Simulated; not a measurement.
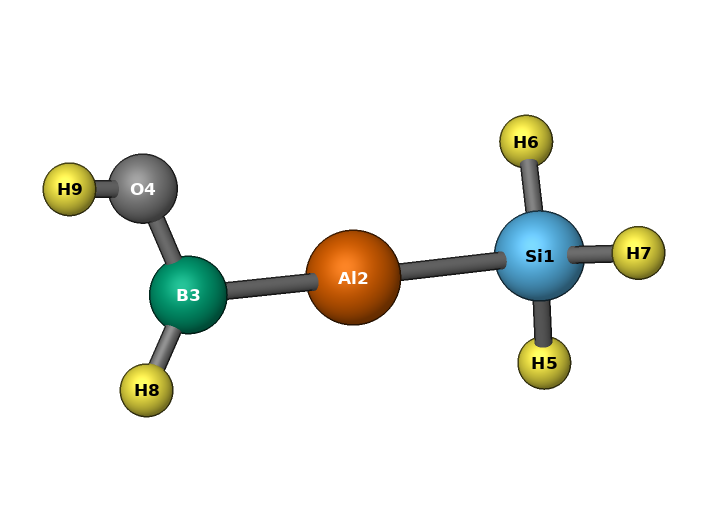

The questions are on Mulliken charges. State: charge +1, singlet. Computed geometry: PBE0-D4/def2-TZVP optimisation. No frequency run is at hand to confirm it as a minimum. Method: RKS PBE0-D4/def2-TZVP.

Give the Mulliken charges atom by atom.

```json
{"atom": "Si1", "value (e)": "−0.02"}
{"atom": "Al2", "value (e)": "0.60"}
{"atom": "B3", "value (e)": "0.09"}
{"atom": "O4", "value (e)": "−0.29"}
{"atom": "H5", "value (e)": "0.06"}
{"atom": "H6", "value (e)": "0.06"}
{"atom": "H7", "value (e)": "0.06"}
{"atom": "H8", "value (e)": "0.07"}
{"atom": "H9", "value (e)": "0.37"}
```

Mulliken values depend strongly on the basis set and can even reverse the polarity of a bond.

The PBE0-D4/def2-TZVP relaxation behind this (9 atoms in its input) took 75 s of wall time on 2 threads of Arm Neoverse V2. The host was shared with other jobs. The program was a development build.
